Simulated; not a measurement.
# Pd2F3: a trial structure relaxed

Aim: relax Pd2F3 from this start, Ga3Ni2 type (P-3m1, No. 164), and see where it ends.

Program: an electronic-structure code. Level of theory: DFT PBE, scalar-relativistic, plane waves, PAW. These are calculated values, not measurements.

1 further run of the same task is left out (set aside as unsound or not needed).

**1. The system as given**

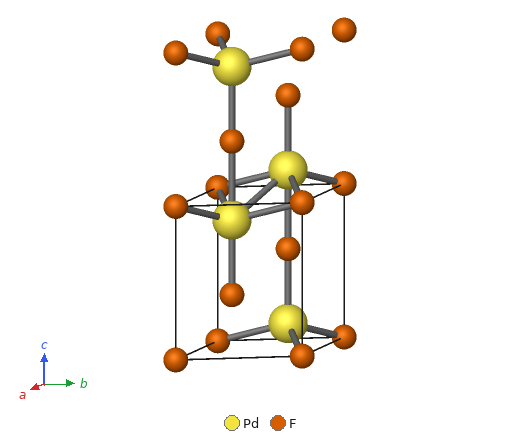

Start, viewed slightly off an axis; palladium yellow, fluorine orange. 1×1×2 cells are drawn. Atoms on the faces are drawn again on the opposite ones.

Coordinates:

```cif
data_structure
_symmetry_space_group_name_H-M 'P 1'
_symmetry_Int_Tables_number 1
_cell_length_a 3.8122
_cell_length_b 3.8122
_cell_length_c 4.6028
_cell_angle_alpha 90.000
_cell_angle_beta 90.000
_cell_angle_gamma 120.000
_cell_volume 57.93
loop_
_atom_site_label
_atom_site_type_symbol
_atom_site_fract_x
_atom_site_fract_y
_atom_site_fract_z
_atom_site_occupancy
Pd1 Pd 0.33333 0.66667 0.13800 1
Pd2 Pd 0.66667 0.33333 0.86200 1
F1 F 0.00000 0.00000 0.00000 1
F2 F 0.33333 0.66667 0.62500 1
F3 F 0.66667 0.33333 0.37500 1
```

**2. A first look at the start**

Contents of input.yaml:

```yaml
crystal:
  lattice:
    - [3.8121624734, 0.0, 0.0]
    - [-1.9060812367, 3.3014295453, 0.0]
    - [0.0, 0.0, 4.6028346285]
  atoms:
    - { symbol: Pd, position: [0.3333333333, 0.6666666667, 0.138] }
    - { symbol: Pd, position: [0.6666666667, 0.3333333333, 0.862] }
    - { symbol: F, position: [0.0, 0.0, 0.0] }
    - { symbol: F, position: [0.3333333333, 0.6666666667, 0.625] }
    - { symbol: F, position: [0.6666666667, 0.3333333333, 0.375] }
basis:
  ecutwfc: 420
kpoints:
  mp_grid: { grid: [6, 6, 4] }
hamiltonian:
  xc: pbe
scf:
  occupations: { method: gaussian, width: 0.1 }
  lower_state_search: "off"
output:
  forces: true
  stress: true
  eigenvalues: true
```

Launch:

```sh
$ dft run input.yaml --threads 1 --pin off --max-ram 2560MiB --backend cpu --events-out ev --progress --plain --runs-dir out
```

The log of the run, cut to the lines that bear on the results:

```text
Warning: RAYON_NUM_THREADS=1 ignored (pool sized by the plan → 1); use --threads N
[...]
Pseudopotentials: kind: paw
Pseudopotential: Pd, paw, valence charge 18, recommended cutoff 420 eV (normal), Pd.paw
Pseudopotential: F, paw, valence charge 7, recommended cutoff 420 eV (normal), F.paw
Functional definition: PBE
[...]
Crystal: 5 atoms, lattice volume = 57.929 Å³
Basis set: ecut = 420 eV, 1131 PW (Γ), exchange–correlation on 54×54×64 points (8 copies of the dense FFT grid, shifted against one another)
Bands: 35, of which v1, the nominal top of the filled ones, is band 29 counted from 1 (28 counted from 0)
Symmetry: 12 space group operations
Space group: P-3m1 (ITA 164), of the structure as read, at distance tolerance 3.9e-5 Å
[...]
SCF converged after 11 iterations
Free energy (F): -16364.179596 eV
[...]
E sigma→0 (E₀):  -16364.146518 eV
Entropy (-TS):   -0.066157 eV (-13.231 meV/atom)
Fermi energy:    11.553372 eV
[...]
--- Forces (eV/Å), atoms counted from 1 ---
  atom   1  Pd     0.00000000    -0.00000000     1.78417800
  atom   2  Pd    -0.00000000     0.00000000    -1.78417800
  atom   3  F      0.00000000     0.00000000     0.00000000
  atom   4  F      0.00000000     0.00000000     0.07117731
  atom   5  F     -0.00000000    -0.00000000    -0.07117731
[...]
--- Stress (GPa, compression-positive) ---
       29.708517       0.000000       0.000000
        0.000000      29.708517       0.000000
        0.000000       0.000000       5.274226
  P = ⅓ Tr σ = 21.5638 GPa (215.638 kbar)
--- Band table (eV; the first three rows and the last of 24) ---
[...]
```

Run time: 3.5 s. Hardware: 1 thread of Arm Neoverse V1, shared host; peak memory 0.32 GiB.

From the probe: pressure 21.6 GPa, largest force 1.78 eV/Å, gap on this mesh none (metal). Stress or forces are large, so a loose relaxation on a coarse mesh comes first.

(Continued in part 2 of 3.)
